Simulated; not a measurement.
**CH$_{8}$BNSi: geometry relaxation**

- system: CH$_{8}$BNSi, SMILES BN(C)[SiH3]
- method: PBE0/def2-SVP, RKS

The geometry comes from this level: PBE0-D4/def2-TZVP. Figures and captions count atoms from 1; the log counts them from 0 in places.

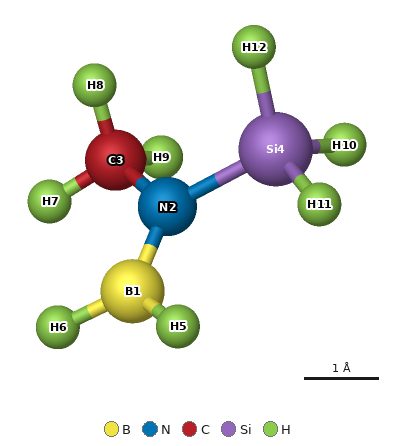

**Figure 1.** The structure as given in the input (ball-and-stick view, seen at a tilt; atoms are numbered from 1 in the order of the input).

Input file:
```yaml
crystal:
  periodic: [false, false, false]
  atoms:
    - {symbol: B, position_ang: [0.889800, 0.833600, 1.104200]}
    - {symbol: "N", position_ang: [0.070800, 0.136300, 0.215000]}
    - {symbol: C, position_ang: [-1.362600, -0.009500, 0.440600]}
    - {symbol: Si, position_ang: [0.692900, -0.617800, -1.237300]}
    - {symbol: H, position_ang: [2.061000, 0.924100, 0.872700]}
    - {symbol: H, position_ang: [0.404800, 1.328800, 2.083400]}
    - {symbol: H, position_ang: [-1.643400, 0.494400, 1.365400]}
    - {symbol: H, position_ang: [-1.938000, 0.428000, -0.381600]}
    - {symbol: H, position_ang: [-1.644100, -1.064500, 0.520900]}
    - {symbol: H, position_ang: [0.397600, -2.076100, -1.200500]}
    - {symbol: H, position_ang: [2.150200, -0.383200, -1.324900]}
    - {symbol: H, position_ang: [-0.002200, -0.049200, -2.424100]}
basis:
  gaussian:
    orbitals: def2-SVP
total_charge: 0
hamiltonian:
  xc: pbe0
relax: {}
```

Launched with:
```bash
dft run molecule.yaml --threads 1 --pin off --max-ram 3480MiB --events-out events.jsonl --progress --plain --runs-dir runs
```

What the program printed:
```
The last accepted step is kept in runs//last_step.txt (removed where the run ends without a failure and the disk answers)
Functional definition: PBE0
  name "PBE0"
  parameter a = 0.25
  parameter kappa = 0.804
  parameter beta = 0.06672455060314922
  exchange = (1 - a)*pbe_x(kappa = kappa, mu = beta*pi^2/3) + a*exact_x
  correlation = pbe_c(beta = beta)
1104 factors; integrals over basis functions are off by at most 4.5e-4 eV
mean field evaluation 1: about -11195.2941 eV, gradient 4.3e1 eV
mean field evaluation 2: about -11190.5529 eV, gradient 6.3e1 eV
mean field evaluation 4: about -11199.6973 eV, gradient 2.3e0 eV
mean field evaluation 8: about -11199.7382 eV, gradient 9.1e-2 eV
mean field evaluation 16: about -11199.7382 eV, gradient 2.1e-5 eV
mean field -11199.73824335 eV, -411.5827889877 hartree, gradient 2.1e-5 eV, S^2 0.000000; 0 other end points of the search recorded, 0 dependent functions left out
the calculation of the forces begins
reference -11199.73827281 eV, -411.5827900704 hartree; 20, 20 occupied and 80, 80 virtual orbitals, 1104 factors
relax step   1: F+E_penalty+E_count = -11199.73824335 eV  Δ(F+E_penalty+E_count) = +0.000e0 eV  max|allowed force component| = 3.457e-1 eV/Å  Δτ_max = 0.0000 Å  (24 SCF iters, accepted)
these checks for a lower state are left out or cut short: starts, cluster_reference, orbital_swaps, neighbouring_geometries, increment
1104 factors; integrals over basis functions are off by at most 4.6e-4 eV
mean field -11199.75167443 eV, -411.5832825708 hartree, gradient 2.1e-5 eV, S^2 0.000000; 0 other end points of the search recorded, 0 dependent functions left out
the calculation of the forces begins
reference -11199.75170394 eV, -411.5832836554 hartree; 20, 20 occupied and 80, 80 virtual orbitals, 1104 factors
relax step   2: F+E_penalty+E_count = -11199.75167443 eV  Δ(F+E_penalty+E_count) = -1.343e-2 eV  max|allowed force component| = 1.870e-1 eV/Å  Δτ_max = 0.0157 Å  (30 SCF iters, accepted)
these checks for a lower state are left out or cut short: starts, cluster_reference, orbital_swaps, neighbouring_geometries, increment
1104 factors; integrals over basis functions are off by at most 4.7e-4 eV
mean field -11199.75375422 eV, -411.5833590019 hartree, gradient 8.5e-6 eV, S^2 0.000000; 0 other end points of the search recorded, 0 dependent functions left out
the calculation of the forces begins
reference -11199.75378375 eV, -411.5833600871 hartree; 20, 20 occupied and 80, 80 virtual orbitals, 1104 factors
relax step   3: F+E_penalty+E_count = -11199.75375422 eV  Δ(F+E_penalty+E_count) = -2.080e-3 eV  max|allowed force component| = 4.815e-2 eV/Å  Δτ_max = 0.0072 Å  (22 SCF iters, accepted)
these checks for a lower state are left out or cut short: starts, cluster_reference, orbital_swaps, neighbouring_geometries, increment
1104 factors; integrals over basis functions are off by at most 4.7e-4 eV
mean field evaluation 32: about -11199.7538 eV, gradient 3.4e-5 eV
mean field -11199.75382893 eV, -411.5833617474 hartree, gradient 8.1e-5 eV, S^2 0.000000; 0 other end points of the search recorded, 0 dependent functions left out
the calculation of the forces begins
reference -11199.75385846 eV, -411.5833628326 hartree; 20, 20 occupied and 80, 80 virtual orbitals, 1104 factors
relax step   4: F+E_penalty+E_count = -11199.75382893 eV  Δ(F+E_penalty+E_count) = -7.471e-5 eV  max|allowed force component| = 1.660e-2 eV/Å  Δτ_max = 0.0018 Å  (19 SCF iters, accepted)
these checks for a lower state are left out or cut short: starts, cluster_reference, orbital_swaps, neighbouring_geometries, increment
1104 factors; integrals over basis functions are off by at most 4.7e-4 eV
mean field -11199.75383586 eV, -411.5833620019 hartree, gradient 7.5e-6 eV, S^2 0.000000; 0 other end points of the search recorded, 0 dependent functions left out
the calculation of the forces begins
reference -11199.75386539 eV, -411.5833630874 hartree; 20, 20 occupied and 80, 80 virtual orbitals, 1104 factors
relax step   5: F+E_penalty+E_count = -11199.75383586 eV  Δ(F+E_penalty+E_count) = -6.925e-6 eV  max|allowed force component| = 9.933e-3 eV/Å  Δτ_max = 0.0034 Å  (22 SCF iters, accepted)
```

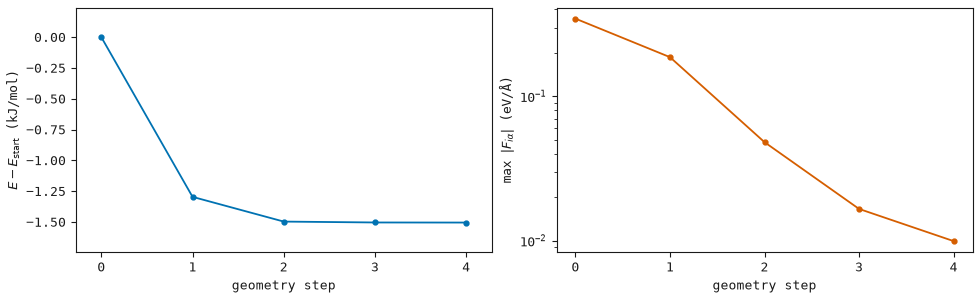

**Figure 2.** Progress of the relaxation, step by step (the first geometry is step 0 here and step 1 in the log).

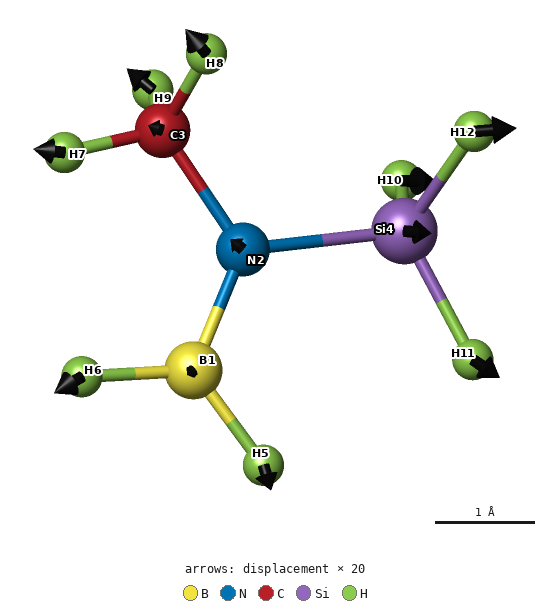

**Figure 3.** The starting structure with the displacements as black arrows, magnified 20 times (ball-and-stick view, seen at a tilt). The two geometries are laid on each other by the best rigid fit. The largest moves after the best rigid fit, 0.022 Å, are those of H10 and H12. By element the largest moves are H 0.022 Å, Si 0.015 Å, N 0.008 Å, C 0.008 Å, B 0.004 Å. Among the contacts that change: N2–Si4 1.751 → 1.771 Å, B1–H5 1.197 → 1.210 Å, C3–H7 1.090 → 1.099 Å, Si4–H10 1.488 → 1.496 Å. The energy falls by 1.50 kJ/mol in 4 geometry steps. The largest force component goes from 0.35 to 0.0099 eV/Å. (Atoms are counted from 1 in the order of the input.)

```
1104 factors; integrals over basis functions are off by at most 4.7e-4 eV
mean field -11199.75383586 eV, -411.5833620019 hartree, gradient 7.5e-6 eV, S^2 0.000000; 1 other end points of the search recorded, 0 dependent functions left out
the calculation of the forces begins
reference -11199.75386539 eV, -411.5833630874 hartree; 20, 20 occupied and 80, 80 virtual orbitals, 1104 factors
Total energy: -11199.75386539 eV, -411.5833630874 hartree
Atom 0 at     0.890310     0.836078     1.107763 Å, force    -0.009933    -0.002864    -0.001599 eV/Å
Atom 1 at     0.063221     0.136695     0.218401 Å, force     0.003496    -0.001087    -0.003197 eV/Å
Atom 2 at    -1.368235    -0.007532     0.445956 Å, force     0.006605     0.006042     0.008106 eV/Å
Atom 3 at     0.700568    -0.623199    -1.248479 Å, force     0.001227    -0.000906    -0.001769 eV/Å
Atom 4 at     2.073934     0.928017     0.874296 Å, force     0.000168    -0.000116    -0.000169 eV/Å
Atom 5 at     0.405281     1.338529     2.098466 Å, force    -0.001204    -0.000133     0.000146 eV/Å
Atom 6 at    -1.652423     0.499471     1.378301 Å, force    -0.002036    -0.001013    -0.000974 eV/Å
Atom 7 at    -1.954827     0.433607    -0.378342 Å, force     0.001260     0.000139     0.000114 eV/Å
Atom 8 at    -1.659228    -1.068955     0.528849 Å, force     0.001201     0.000422    -0.000075 eV/Å
Atom 9 at     0.407354    -2.089757    -1.214359 Å, force    -0.000038    -0.000385    -0.000208 eV/Å
Atom 10 at     2.164969    -0.385608    -1.332929 Å, force    -0.000649    -0.000115     0.000054 eV/Å
Atom 11 at     0.005874    -0.052447    -2.444123 Å, force    -0.000096     0.000018    -0.000429 eV/Å
Dipole moment:    -0.261061    -0.139653    -0.146340 e Å
```

Trajectory as extended XYZ (Å, eV, eV/Å), 5 frames, from step=1 to step=5:
```
12
Properties=species:S:1:pos:R:3:forces:R:3 step=1 energy=-11199.73824
B     0.8898    0.8336    1.1042   -0.0221  -0.0220  -0.0287
N     0.0708    0.1363    0.2150   -0.3457   0.0644   0.2187
C    -1.3626   -0.0095    0.4406    0.3452   0.0378  -0.0439
Si    0.6929   -0.6178   -1.2373    0.1514  -0.1236  -0.2522
H     2.0610    0.9241    0.8727    0.3033   0.0359  -0.0396
H     0.4048    1.3288    2.0834   -0.1080   0.1260   0.2436
H    -1.6434    0.4944    1.3654   -0.1000   0.1298   0.2473
H    -1.9380    0.4280   -0.3816   -0.1795   0.1135  -0.2067
H    -1.6441   -1.0645    0.5209   -0.1023  -0.2734   0.0287
H     0.3976   -2.0761   -1.2005   -0.0243  -0.1483  -0.0098
H     2.1502   -0.3832   -1.3249    0.1457   0.0116  -0.0282
H    -0.0022   -0.0492   -2.4241   -0.0637   0.0484  -0.1292
12
Properties=species:S:1:pos:R:3:forces:R:3 step=2 energy=-11199.75167
B     0.8897    0.8361    1.1084    0.0059  -0.0066  -0.0146
N     0.0681    0.1366    0.2165   -0.1801   0.0596   0.1580
C    -1.3655   -0.0082    0.4439    0.1396   0.0151  -0.0188
Si    0.6970   -0.6203   -1.2428    0.0883  -0.0960  -0.1870
H     2.0703    0.9292    0.8781    0.0817   0.0095  -0.0104
H     0.4019    1.3355    2.0950   -0.0305   0.0334   0.0658
H    -1.6486    0.4983    1.3739   -0.0281   0.0336   0.0647
H    -1.9477    0.4318   -0.3807   -0.0536   0.0294  -0.0543
H    -1.6524   -1.0681    0.5260   -0.0330  -0.0734   0.0081
H     0.4023   -2.0852   -1.2109   -0.0059  -0.0313   0.0069
H     2.1603   -0.3880   -1.3359    0.0312   0.0088   0.0043
H     0.0014   -0.0529   -2.4377   -0.0157   0.0179  -0.0228
12
Properties=species:S:1:pos:R:3:forces:R:3 step=3 energy=-11199.75375
B     0.8897    0.8368    1.1090    0.0036  -0.0091  -0.0114
N     0.0655    0.1366    0.2174   -0.0482   0.0197   0.0471
C    -1.3671   -0.0074    0.4456    0.0360   0.0029  -0.0070
Si    0.6998   -0.6234   -1.2487    0.0185  -0.0173  -0.0348
H     2.0740    0.9301    0.8785   -0.0035   0.0000  -0.0005
H     0.4016    1.3378    2.0990    0.0005  -0.0001  -0.0021
H    -1.6507    0.5001    1.3778   -0.0016  -0.0010  -0.0010
H    -1.9530    0.4335   -0.3792   -0.0014  -0.0012   0.0021
H    -1.6573   -1.0690    0.5289   -0.0019   0.0019   0.0000
H     0.4057   -2.0902   -1.2136    0.0003   0.0069  -0.0016
H     2.1647   -0.3878   -1.3371   -0.0050   0.0014   0.0041
H     0.0038   -0.0521   -2.4438    0.0025  -0.0042   0.0051
12
Properties=species:S:1:pos:R:3:forces:R:3 step=4 energy=-11199.75383
B     0.8898    0.8361    1.1089    0.0020   0.0015  -0.0085
N     0.0646    0.1367    0.2179   -0.0166  -0.0006   0.0076
C    -1.3672   -0.0072    0.4461    0.0148   0.0008  -0.0033
Si    0.7005   -0.6237   -1.2493    0.0022  -0.0002  -0.0008
H     2.0737    0.9297    0.8772   -0.0018  -0.0019   0.0009
H     0.4022    1.3381    2.0987    0.0015  -0.0019  -0.0001
H    -1.6511    0.5001    1.3783   -0.0009  -0.0008  -0.0010
H    -1.9536    0.4338   -0.3784   -0.0003  -0.0008   0.0016
H    -1.6579   -1.0687    0.5292   -0.0011   0.0016   0.0001
H     0.4063   -2.0901   -1.2148    0.0011   0.0010   0.0007
H     2.1650   -0.3869   -1.3355   -0.0021   0.0006   0.0016
H     0.0046   -0.0531   -2.4445    0.0013   0.0006   0.0012
12
Properties=species:S:1:pos:R:3:forces:R:3 step=5 energy=-11199.75384
B     0.8903    0.8361    1.1078   -0.0099  -0.0029  -0.0016
N     0.0632    0.1367    0.2184    0.0035  -0.0011  -0.0032
C    -1.3682   -0.0075    0.4460    0.0066   0.0060   0.0081
Si    0.7006   -0.6232   -1.2485    0.0012  -0.0009  -0.0018
H     2.0739    0.9280    0.8743    0.0002  -0.0001  -0.0002
H     0.4053    1.3385    2.0985   -0.0012  -0.0001   0.0001
H    -1.6524    0.4995    1.3783   -0.0020  -0.0010  -0.0010
H    -1.9548    0.4336   -0.3783    0.0013   0.0001   0.0001
H    -1.6592   -1.0690    0.5288    0.0012   0.0004  -0.0001
H     0.4074   -2.0898   -1.2144    0.0000  -0.0004  -0.0002
H     2.1650   -0.3856   -1.3329   -0.0006  -0.0001   0.0001
H     0.0059   -0.0524   -2.4441   -0.0001   0.0000  -0.0004
```

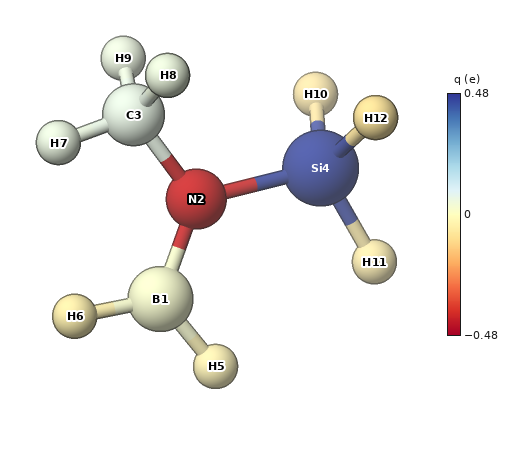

**Figure 4.** Mulliken charges, as the colour of each atom (ball-and-stick view, seen at a tilt; atoms are numbered from 1 in the order of the input). By element: B +0.02, N −0.40, C +0.06, Si +0.46 and H −0.08 to +0.06 e.

Summary:

| quantity | value |
| --- | --- |
| outcome | converged |
| total energy | −411.583363 hartree |
| basis functions | 100 |
| largest force | 0.012 eV/Å |
| SCF solution under orbital rotations | stable |
| dipole moment | 1.59 D |
| hardware | 1 thread of AMD EPYC (Zen 3), 32 GiB of memory available, shared host |
| wall time | 30 s |
| peak memory | 0.21 GiB |
